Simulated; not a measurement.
# The vacancy V_Si in SiO2 (P4_2/mnm) at charge −1

Wanted: the geometry of V_Si at charge −1 in SiO2 (P4_2/mnm), and the states that it brings. We take a cell of 96 host atoms with 1 Si taken out.

Program: an electronic-structure code. Level of theory: plane-wave PAW DFT, r2SCAN; relaxation and single points of a defect supercell at fixed charge in a uniform background. Results are calculated unless marked as measured.

## 1. Starting point

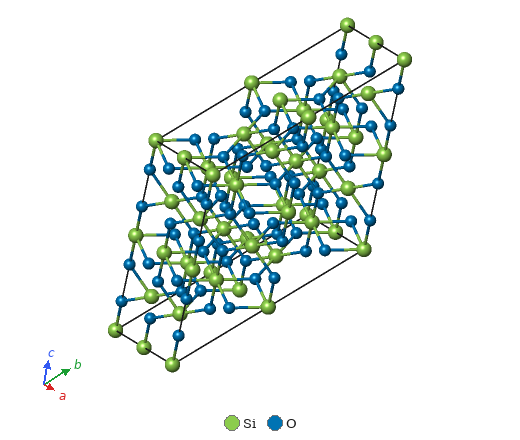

The starting structure, seen slightly off an axis (silicon green, oxygen blue). Some periodic images of atoms are drawn too.

The cell holds 95 atoms: 31 Si and 64 O. Cell: a = 9.926 Å, b = 9.926 Å, c = 11.836 Å, α = 53.4°, β = 53.4°, γ = 73.2°. It derives from SiO2 (space group P4_2/mnm). Nearest the centre at fractional (0.500, 0.500, 0.500): O24 at 1.76 Å, O22 at 1.76 Å, O83 at 1.76 Å, O81 at 1.76 Å, O88 at 1.81 Å, O79 at 1.81 Å, Si74 at 2.67 Å, Si14 at 2.67 Å. The cell carries charge −1.

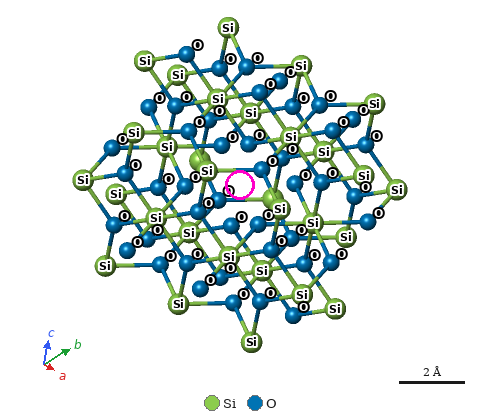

The atoms within 5 Å of the centre. A ring marks the centre wherever it is empty.

The host's dielectric constants go in as inputs: (3.41, 3.41, 3.58) for the electrons alone, (11.60, 11.60, 9.01) with the ions, computed on the host (DFPT, PBEsol, on the r2SCAN cell), and a cell off the functional's own equilibrium shifts the ionic part.

The cell's shortest repeat is 9.9 Å.

The total moment is held at 1 μB.

## 2. Relaxation, r2SCAN

Random displacements of about 0.05 Å break the site symmetry at the start, so that the relaxation can reach a distorted minimum if there is one. Forces are taken at one point at (¼, ¼, ¼). The cell holds 1 electron more than the neutral one, with a uniform background that keeps it neutral on the whole. The electron count is odd, so at least one spin is unpaired; this run locks the moment at 1 μB.

File qm1_M1.relax/input.yaml:

```yaml
crystal:
  lattice:
    - [0.0, 8.36959071, 5.3368095]
    - [8.36959071, 0.0, 5.3368095]
    - [8.36959071, 8.36959071, 0.0]
  atoms:
    - { symbol: Si, position: [0.0, 0.0, 0.0] }
    - { symbol: Si, position: [0.25, 0.25, 0.25] }
[... 1 atom line left out ...]
    - { symbol: Si, position: [0.375, 0.375, 0.375] }
[... 9 atom lines left out ...]
    - { symbol: Si, position: [0.25, 0.25, 0.75] }
[... 1 atom line left out ...]
    - { symbol: Si, position: [0.375, 0.375, 0.875] }
[... 1 atom line left out ...]
    - { symbol: O, position: [0.25, 0.25, 0.90305167] }
[... 1 atom line left out ...]
    - { symbol: O, position: [0.25, 0.25, 0.59694833] }
    - { symbol: O, position: [0.02805167, 0.22194833, 0.875] }
    - { symbol: O, position: [0.27805167, 0.47194833, 0.625] }
    - { symbol: O, position: [0.22194833, 0.02805167, 0.875] }
    - { symbol: O, position: [0.47194833, 0.27805167, 0.625] }
[... 3 atom lines left out ...]
    - { symbol: Si, position: [0.375, 0.875, 0.375] }
    - { symbol: O, position: [0.0, 0.5, 0.15305167] }
    - { symbol: O, position: [0.25, 0.75, 0.40305167] }
    - { symbol: O, position: [0.0, 0.5, 0.34694833] }
[... 3 atom lines left out ...]
    - { symbol: O, position: [0.22194833, 0.52805167, 0.375] }
    - { symbol: O, position: [0.47194833, 0.77805167, 0.125] }
[... 2 atom lines left out ...]
    - { symbol: Si, position: [0.125, 0.625, 0.625] }
[... 1 atom line left out ...]
    - { symbol: O, position: [0.0, 0.5, 0.65305167] }
[... 1 atom line left out ...]
    - { symbol: O, position: [0.0, 0.5, 0.84694833] }
    - { symbol: O, position: [0.25, 0.75, 0.59694833] }
[... 2 atom lines left out ...]
    - { symbol: O, position: [0.22194833, 0.52805167, 0.875] }
    - { symbol: O, position: [0.47194833, 0.77805167, 0.625] }
[... 3 atom lines left out ...]
    - { symbol: Si, position: [0.875, 0.375, 0.375] }
    - { symbol: O, position: [0.5, 0.0, 0.15305167] }
    - { symbol: O, position: [0.75, 0.25, 0.40305167] }
    - { symbol: O, position: [0.5, 0.0, 0.34694833] }
[... 1 atom line left out ...]
    - { symbol: O, position: [0.52805167, 0.22194833, 0.375] }
    - { symbol: O, position: [0.77805167, 0.47194833, 0.125] }
[... 4 atom lines left out ...]
    - { symbol: Si, position: [0.625, 0.125, 0.625] }
[... 1 atom line left out ...]
    - { symbol: O, position: [0.5, 0.0, 0.65305167] }
[... 1 atom line left out ...]
    - { symbol: O, position: [0.5, 0.0, 0.84694833] }
    - { symbol: O, position: [0.75, 0.25, 0.59694833] }
    - { symbol: O, position: [0.52805167, 0.22194833, 0.875] }
    - { symbol: O, position: [0.77805167, 0.47194833, 0.625] }
[... 3 atom lines left out ...]
    - { symbol: Si, position: [0.75, 0.75, 0.25] }
    - { symbol: Si, position: [0.625, 0.625, 0.125] }
[... 1 atom line left out ...]
    - { symbol: O, position: [0.5, 0.5, 0.15305167] }
    - { symbol: O, position: [0.75, 0.75, 0.40305167] }
    - { symbol: O, position: [0.5, 0.5, 0.34694833] }
    - { symbol: O, position: [0.75, 0.75, 0.09694833] }
    - { symbol: O, position: [0.52805167, 0.72194833, 0.375] }
    - { symbol: O, position: [0.77805167, 0.97194833, 0.125] }
    - { symbol: O, position: [0.72194833, 0.52805167, 0.375] }
[... 2 atom lines left out ...]
    - { symbol: Si, position: [0.625, 0.625, 0.625] }
[... 1 atom line left out ...]
    - { symbol: O, position: [0.5, 0.5, 0.65305167] }
[... 1 atom line left out ...]
    - { symbol: O, position: [0.5, 0.5, 0.84694833] }
[... 4 atom lines left out ...]
    - { symbol: O, position: [0.97194833, 0.77805167, 0.625] }
  host:
    repeats: [2, 2, 2]
    atoms:
      - { symbol: Si, position: [0.0, 0.0, 0.0] }
      - { symbol: Si, position: [0.5, 0.5, 0.5] }
      # ... 10 more atoms of the perfect host
total_charge: -1
basis:
  ecutwfc: 500
  xc_grid: 2
hamiltonian:
  xc: r2scan
  pseudopotentials: { kind: paw, paw: { folder: soft_1 } }
kpoints:
  mp_grid: { grid: [1, 1, 1], shift: [0.25, 0.25, 0.25] }
magnetization:
  spin_polarized: true
  initial_magnetization: 1
  spin_locking: { lock_magnetization: hard }
scf:
  occupations: { method: fixed }
  max_iter: 80
output:
  forces: true
  charged_corrections:
    epsilon: [3.41, 3.41, 3.58]
    static_epsilon: [11.6, 11.6, 9.01]
    defect_position: [0.5, 0.5, 0.5]
relax:
  f_tol: 0.02
  max_steps: 80
  random_displacement: { amplitude: 0.05, seed: 6321 }
checkpoint:
  write: "../qm1_M1.relax.run"
  compress: false
  write_wavefunctions: true
  write_every: 100000
```

Command:

```sh
$ dft run input.yaml --threads 4 --pin off --max-ram 15073MiB --backend cpu --events-out ev --progress --plain --runs-dir out
```

Numbers of over 12 decimals in the logs are rounded to 6 here.

Output:

```text
[... repeated set-up lines and file paths are left out, and long positions are rounded to six places ...]
Warning: This run holds its total moment fixed (magnetization.spin_locking.lock_magnetization: hard) and mixes its density by anderson or broyden (scf.mixing.algorithm, typed or taken by auto). [...]
Engine: dft, aarch64-unknown-linux-gnu
Pseudopotentials: kind: paw
Pseudopotential: Si, paw, valence charge 4, recommended cutoff 500 eV (meta_gga), soft_1/Si.paw
Pseudopotential: O, paw, valence charge 6, recommended cutoff 500 eV (meta_gga), soft_1/O.paw
Functional definition: r2SCAN
  parameter k0 = 0.174
  parameter k1 = 0.065
  parameter a1 = 4.9479
  exchange = r2scan_x(k0 = k0, k1 = k1, a1 = a1)
  correlation = r2scan_c
Crystal: 95 atoms, lattice volume = 747.688 Å³
Basis set: ecut = 500 eV, 18959 PW (Γ), exchange–correlation on 150×150×180 points (8 copies of the dense FFT grid, shifted against one another)
Bands: 350, of which v1, the nominal top of the filled ones, is band 255 counted from 1 (254 counted from 0)
Symmetry: 1 space group operations
k-points: 1
Non-local potential: Si, projectors of the file, l = 0: 2, l = 1: 2, l = 2: 1
Non-local potential: O, projectors of the file, l = 0: 2, l = 1: 2, l = 2: 1
PAW form: soft (Blöchl's): semilocal exchange-correlation on the pseudo side does not see the compensation charge
PAW frozen core: Si, regenerated for the run's functional (the file was generated under x = pbe(κ = 0.804, μ = 0.219515), c = pbe(β = 0.066725))
PAW frozen core: O, regenerated for the run's functional (the file was generated under x = pbe(κ = 0.804, μ = 0.219515), c = pbe(β = 0.066725))
PAW one-centre angular grid: Si, 302 points (default); XC on 160 Gauss nodes
PAW one-centre angular grid: O, 302 points (default); XC on 160 Gauss nodes
Initial density: superposition of atomic densities (chi_scale 0.1, normalization cell, long waves kept (reshape's long-wave potential 0.30 eV rms))
Starting moments: Σ|m| = 1 μB on 95 of 95 sites
Initial wavefunctions: pseudopotential atomic-orbital guess
Functional: x = r2scan, c = r2scan; τ floored in thin density (d = 2e-4 eV/Å³)
SCF iter   1: F=—  HF=-56295.084179 eV  |F-HF|=—  |Δ(HF+E_count)|=         —  Δρ=7.33e-2 (↑7.18e-2 ↓7.33e-2)  dr2=1.34e2  dr2_τ=4.36e0  dr2_m=4.21e-1  M=1.000 μB ∫|m|=1.030 μB  β_m=1.20  ethr=3.10e-3  ⟨swp⟩=6.0  Hψ=2630  notcnv=0  defer=186
preconditioner: auto → Resta (q_TF=auto, 2.559 Å⁻¹)  ε∞=3.2  [insulator: Δε(μ)=0.031 eV  Ē_g=20.706 eV  n_scr=200 (ndim 8)  ℏωp=30.6 eV  f_vac=0.000  ε∞_Penn≈3.2]
spin=Collinear: Resta preconditioning applied to the charge; magnetization (m = ρ↑ − ρ↓) channel mixes plain (no charge-response kernel on spin).
SCF iter   2: F=—  HF=-56281.012355 eV  |F-HF|=—  |Δ(HF+E_count)|=    1.41e1  Δρ=4.79e-2 (↑4.13e-2 ↓4.79e-2)  dr2=5.33e1  dr2_τ=7.76e-1  dr2_m=7.45e-1  M=1.000 μB ∫|m|=1.191 μB  β_m=1.20  ethr=3.10e-3  ⟨swp⟩=3.0  Hψ=1222  notcnv=0  defer=187  κ⁻¹=1.0e0(r=1)
SCF iter   3: F=—  HF=-56279.667088 eV  |F-HF|=—  |Δ(HF+E_count)|=    1.35e0  Δρ=3.88e-2 (↑3.12e-2 ↓3.88e-2)  dr2=3.50e1  dr2_τ=5.62e-1  dr2_m=7.36e-1  M=1.000 μB ∫|m|=1.206 μB  β_m=1.20  ethr=3.10e-3  ⟨swp⟩=3.0  Hψ=940  notcnv=0  defer=187  κ⁻¹=4.1e-1(r=2)
SCF iter   4: F=—  HF=-56280.743198 eV  |F-HF|=—  |Δ(HF+E_count)|=    1.08e0  Δρ=3.69e-2 (↑2.68e-2 ↓3.69e-2)  dr2=3.13e1  dr2_τ=6.02e-1  dr2_m=6.54e-1  M=1.000 μB ∫|m|=1.210 μB  β_m=1.20  ethr=3.10e-3  ⟨swp⟩=3.0  Hψ=1125  notcnv=0  defer=186  κ⁻¹=2.9e-1(r=3)
SCF iter   5: F=—  HF=-56279.896689 eV  |F-HF|=—  |Δ(HF+E_count)|=   8.47e-1  Δρ=2.27e-2 (↑1.72e-2 ↓2.27e-2)  dr2=8.51e0  dr2_τ=1.30e-1  dr2_m=2.01e-1  M=1.000 μB ∫|m|=1.298 μB  β_m=1.20  ethr=3.10e-3  ⟨swp⟩=2.0  Hψ=914  notcnv=0  defer=187  κ⁻¹=4.4e-2(r=4)
SCF iter   6: F=—  HF=-56279.653179 eV  |F-HF|=—  |Δ(HF+E_count)|=   2.44e-1  Δρ=1.70e-2 (↑1.38e-2 ↓1.70e-2)  dr2=3.89e0  dr2_τ=6.58e-2  dr2_m=8.89e-2  M=1.000 μB ∫|m|=1.436 μB  β_m=1.20  ethr=1.67e-3  ⟨swp⟩=2.0  Hψ=719  notcnv=0  defer=186  κ⁻¹=3.0e-3(r=5)
SCF iter   7: F=—  HF=-56279.876648 eV  |F-HF|=—  |Δ(HF+E_count)|=   2.23e-1  Δρ=1.39e-2 (↑1.01e-2 ↓1.39e-2)  dr2=2.22e0  dr2_τ=6.54e-2  dr2_m=2.74e-1  M=1.000 μB ∫|m|=2.009 μB  β_m=1.20  ethr=7.65e-4  ⟨swp⟩=2.5  Hψ=918  notcnv=0  defer=187  κ⁻¹=3.0e-3(r=6)
SCF iter   8: F=—  HF=-56280.098979 eV  |F-HF|=—  |Δ(HF+E_count)|=   2.22e-1  Δρ=1.22e-2 (↑9.53e-3 ↓1.22e-2)  dr2=1.96e0  dr2_τ=4.49e-2  dr2_m=2.99e-1  M=1.000 μB ∫|m|=2.373 μB  β_m=1.20  ethr=4.36e-4  ⟨swp⟩=2.0  Hψ=916  notcnv=0  defer=187  κ⁻¹=1.9e-3(r=7)
SCF iter   9: F=—  HF=-56280.232692 eV  |F-HF|=—  |Δ(HF+E_count)|=   1.34e-1  Δρ=1.19e-2 (↑8.80e-3 ↓1.19e-2)  dr2=1.87e0  dr2_τ=3.96e-2  dr2_m=2.76e-1  M=1.000 μB ∫|m|=2.638 μB  β_m=1.20  ethr=3.85e-4  ⟨swp⟩=2.0  Hψ=918  notcnv=0  defer=187  κ⁻¹=3.5e-4(r=8)
SCF iter  10: F=—  HF=-56280.280100 eV  |F-HF|=—  |Δ(HF+E_count)|=   4.74e-2  Δρ=9.80e-3 (↑7.18e-3 ↓9.80e-3)  dr2=1.36e0  dr2_τ=2.40e-2  dr2_m=1.48e-1  M=1.000 μB ∫|m|=2.713 μB  β_m=1.20  ethr=3.67e-4  ⟨swp⟩=2.0  Hψ=919  notcnv=0  defer=184  κ⁻¹=3.7e-4(r=8)
[...]
NSCF: frozen V_eff on 1 k-points
the band table was solved once a step of the walk had ended and its energy, with any forces and stress, was formed, with the checks that follow a solve (3630 applications of the Hamiltonian). They found nothing against the state; [...]
iter 1 solved again at ethr=2.82e-12 eV; its pass at ethr=3.10e-3 eV (dr2=1.44e-8 eV) is discarded
SCF iter   1: F=—  HF=-56285.354390 eV  |F-HF|=—  |Δ(HF+E_count)|=         —  Δρ=1.19e-6 (↑7.47e-7 ↓1.19e-6)  dr2=1.45e-8  dr2_τ=1.85e-10  dr2_m=9.99e-10  M=1.000 μB ∫|m|=2.482 μB  β_m=1.20  ethr=2.82e-12  ⟨swp⟩=2.5  Hψ=2455  notcnv=0
SCF iter   2: F=-56285.354390 eV  HF=-56285.354390 eV  |F-HF|=1.99e-9  |Δ(HF+E_count)|=   1.56e-9  Δρ=8.28e-7 (↑6.90e-7 ↓8.28e-7)  dr2=7.97e-9  dr2_τ=7.40e-11  dr2_m=2.78e-10  M=1.000 μB ∫|m|=2.482 μB  ethr=2.82e-12  ⟨swp⟩=3.0  Hψ=1233  notcnv=0
SCF 18 converged in 2 iterations: F = -56285.354390 eV  dr2 = 7.97e-9
NSCF: frozen V_eff on 1 k-points
the band table was solved once a step of the walk had ended and its energy, with any forces and stress, was formed, with the checks that follow a solve (2294 applications of the Hamiltonian). They found nothing against the state; [...]
SCF converged after 2 iterations
Stability not checked: this state was not tested for a lower state beside it, because the mixer in use, unlike msr1, does not test its closes by its own steps (another_mixer; see scf.mixing.algorithm and scf.lower_state_search)
Magnetization: 1.0000 μB (255.0000 up, 254.0000 down)
Absolute magnetization: 2.4910 μB (∫|ρ↑−ρ↓|, with the PAW one-centre terms)
Spin contamination: 0.6347 ħ² per cell (⟨S²⟩ above its minimum at these occupations)
Per-site moments (μB) at R_I (Å): [(-0.000142783, 0.721842), (-8.624392716561701e-5, 0.723677), (0.000100572, 0.724252), [... 92 left out ...]
Free energy (F): -56285.354390 eV
Harris-Foulkes:  -56285.354390 eV  (|F-HF|=1.99e-9)
Internal energy: -56285.354390 eV  (E = F + TS)
E sigma→0 (E₀):  -56285.354390 eV
Fermi energy:    9.483999 (↑ 9.483999, ↓ 9.477899) eV
--- Per-component energies (eV) ---
  E_band       = 512.017670
  E_kinetic    = 12649.962961
  E_local      = -19654.674703  (includes V_loc(G=0)·N_el)
  E_nonlocal   = 3914.751351
  E_hartree    = 7215.758463
  E_xc         = -6302.506700
  E_vxc        = -8310.309518  (∫ρ·V_xc dr)
  E_paw        = -26677.485498  (= ΣΔE_a)
  E_vpaw       = -3015.677367  (= ΣTr[D̂ρ^β])
  E_aug_tail   = 0.019973  (compensation charges beyond the density's cutoff)
  E_vtau       = 496.428074  (kinetic-family band-sum trace: ∫τ·v_τ [+ j·A + Jᵃ·Aᵃ] dr)
  E_ewald      = -27426.766581
  E_core_change = -4.413658  (= ΣΔE_core)
  E_smearing   = -0.000000  (= −TS)
  E_closure    = -0.000000  (closes the sum)
  E_deformation_potential = -18.868994  (in the stress; not in F)
  Σ components = -56285.354390   (vs F -56285.354390, Δ=0.00e0)
--- Forces (eV/Å), atoms counted from 1 ---
  atom   1  Si     0.00028979    -0.00041847    -0.00137522
  atom   2  Si    -0.00100591     0.00011016     0.00178420
  [... 11 atoms left out ...]
  atom  14  Si    -0.00153818     0.00139339    -0.00198982
  [... 7 atoms left out ...]
  atom  22  O      0.00152910     0.00113801    -0.00059156
  [... 1 atom left out ...]
  atom  24  O     -0.00313083    -0.00000104     0.00141835
  [... 5 atoms left out ...]
  atom  30  O      0.00134365     0.00228369     0.00133076
  [... 23 atoms left out ...]
  atom  54  O      0.00076409     0.00060961     0.00109913
  [... 19 atoms left out ...]
  atom  74  Si     0.00225133    -0.00501008     0.00402310
  [... 4 atoms left out ...]
  atom  79  O      0.00126081     0.00117391    -0.00155168
  [... 1 atom left out ...]
  atom  81  O      0.00303792    -0.00146802    -0.00171414
  [... 1 atom left out ...]
  atom  83  O     -0.01116087     0.00889526    -0.00693827
  [... 4 atoms left out ...]
  atom  88  O     -0.00078225    -0.00083051     0.00097787
  [... 7 atoms left out ...]
  max |Σ_I F_I| component: 1.73e-3 eV/Å
--- Charged-cell corrections in eV (Makov–Payne, q = -1.000 e, ε = [11.600, 11.600, 9.010]) ---
  F (periodic)     = -56285.354390  (uncorrected; the corrections below are reported, never added to it)
  E_corr1          = +0.214881  (monopole, q²α_M/2ε̄L, of the cell on which ε is isotropic)
  F Makov-Payne    = -56285.139509  (F + E_corr1; no measured alignment; for a localised charge, not one spread in a band: unchecked)
  no potential alignment in this run, which stands beside a crystal: run the host's input off dft write-host-input, and read the two finished runs by dft place-levels (neither reads a slab, a wire or a sheet, whose cell leaves a vacuum)
--- Band table (eV) ---
  k-point 0 ↑: bands = ["-13.7051", "-13.0237", "-12.9002", "-12.8100", [... 342 left out ...] "23.6621", "23.7293", "23.7751", "23.8437"]
  k-point 0 ↓: bands = ["-13.6937", "-13.0137", "-12.8884", "-12.7929", [... 342 left out ...] "23.6680", "23.7328", "23.7795", "23.8494"]
--- Relaxed structure (17 steps of the walk, 12 accepted, 0 SCFs on fresh bases) ---
  F+E_penalty+E_count = -56285.35439004 eV   max|allowed force component| = 1.115e-2 eV/Å
  atoms:
    - { symbol: Si, position: [0.000713, 0.000496, -0.000680] }
    - { symbol: Si, position: [0.249299, 0.250243, 0.250076] }
    [... 11 atoms left out ...]
    - { symbol: Si, position: [0.259318, 0.258845, 0.740515] }
    [... 7 atoms left out ...]
    - { symbol: O, position: [0.261185, 0.469421, 0.635380] }
    [... 1 atom left out ...]
    - { symbol: O, position: [0.469307, 0.261648, 0.633494] }
    [... 5 atoms left out ...]
    - { symbol: O, position: [0.248370, 0.750743, 0.403205] }
    [... 23 atoms left out ...]
    - { symbol: O, position: [0.750534, 0.249749, 0.402511] }
    [... 19 atoms left out ...]
    - { symbol: Si, position: [0.745805, 0.740992, 0.256815] }
    [... 4 atoms left out ...]
    - { symbol: O, position: [0.499947, 0.498743, 0.340828] }
    [... 1 atom left out ...]
    - { symbol: O, position: [0.532641, 0.741699, 0.358152] }
    [... 1 atom left out ...]
    - { symbol: O, position: [0.738536, 0.532451, 0.365711] }
    [... 4 atoms left out ...]
    - { symbol: O, position: [0.500393, 0.500915, 0.658587] }
    [... 7 atoms left out ...]
```

Wall time 17 min (4 threads of Arm Neoverse V2, shared host); peak memory 4.1 GiB.

Step by step:

| step | energy less that of the first step (eV) | largest force component (eV/Å) |
| --- | --- | --- |
| 1 | 0.0000 | 4.4156 |
| 2 | -2.7907 | 2.8868 |
| 3 | -4.6212 | 0.8461 |
| 4 | -4.7539 | 0.3227 |
| 5 | -4.6634 | 0.7988 |
| 6 | -4.7887 | 0.1932 |
| 7 | -4.6262 | 0.7208 |
| 8 | -4.8012 | 0.0823 |
| 9 | -4.7533 | 0.5380 |
| 10 | -4.8039 | 0.0904 |
| 11 | -4.8049 | 0.0711 |
| 12 | -4.7805 | 0.3163 |
| 13 | -4.8060 | 0.0334 |
| 14 | -4.8015 | 0.1208 |
| 15 | -4.8064 | 0.0189 |
| 16 | -4.8064 | 0.0218 |
| 17 | -4.8065 | 0.0111 |

Relaxation steps 5, 7, 9, 12, 14 were tried and not accepted.

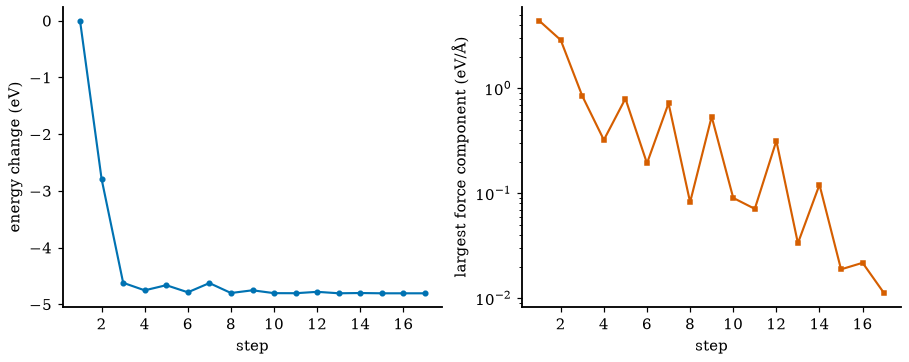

Energy and largest force along the relaxation.

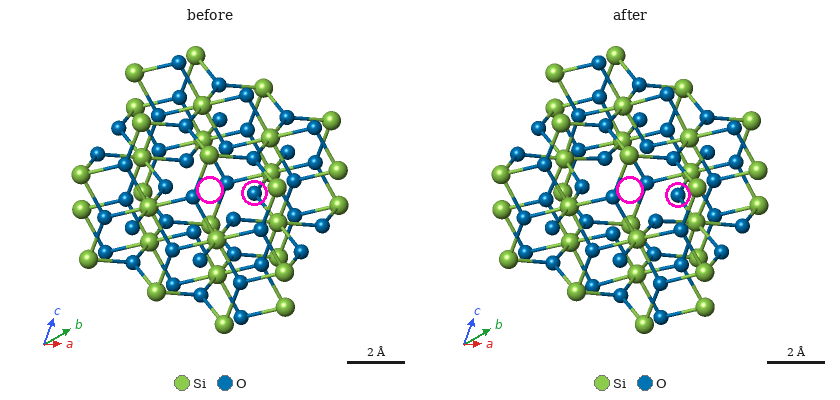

Before and after: the atoms that start within 5 Å of the centre. O81, which moves most, is ringed if it is among them. A ring with no atom in it marks the empty centre.

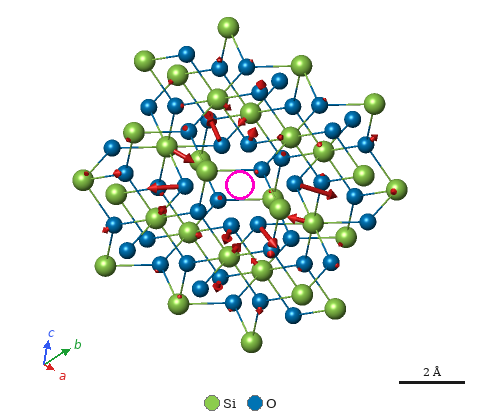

Displacements in the relaxation from the typed sites near the centre, exaggerated; the longest in the cell stands for 0.17 Å. A ring marks the centre wherever it is empty.

The atoms that moved most (Å, from the sites as typed, ahead of the random displacement):

| atom | dx | dy | dz | length |
| --- | --- | --- | --- | --- |
| O81 | 0.025 | -0.102 | 0.131 | 0.168 |
| O83 | -0.040 | 0.062 | 0.113 | 0.135 |
| O22 | 0.067 | -0.054 | -0.103 | 0.134 |
| O24 | -0.065 | 0.050 | -0.101 | 0.130 |
| Si14 | -0.004 | -0.001 | 0.098 | 0.098 |
| O79 | -0.061 | -0.051 | -0.006 | 0.079 |
| Si74 | -0.017 | 0.023 | -0.070 | 0.075 |
| O88 | 0.055 | 0.050 | 0.008 | 0.075 |

The largest force component ends at 0.0111 eV/Å, within the tolerance of 0.02 eV/Å. The energy fell by 4.81 eV, counted from the randomly displaced start.

The atoms nearest to the centre after the run:

| atom | distance (Å) |
| --- | --- |
| O88 | 1.885 |
| O24 | 1.890 |
| O79 | 1.892 |
| O83 | 1.892 |
| O22 | 1.894 |
| O81 | 1.918 |
| Si14 | 2.571 |
| Si74 | 2.598 |

[end of part 1 of 2]

[Logs are printed without paths, hosts, clocks, repeated set-up lines and the standing remarks that a program may print on its own settings, such as how far it seeks lower states.]

[Hosts, paths, dates, database ids (printed as entryN), source tags and the programs' standing remarks are cut or masked in the printed files.]

[A defect's name tells the site on which it was built; relaxed atoms can leave that site.]

[For some hosts the program warned that the k-mesh of the response run may be too coarse for force constants and the static dielectric constant; such warnings are not shown here.]
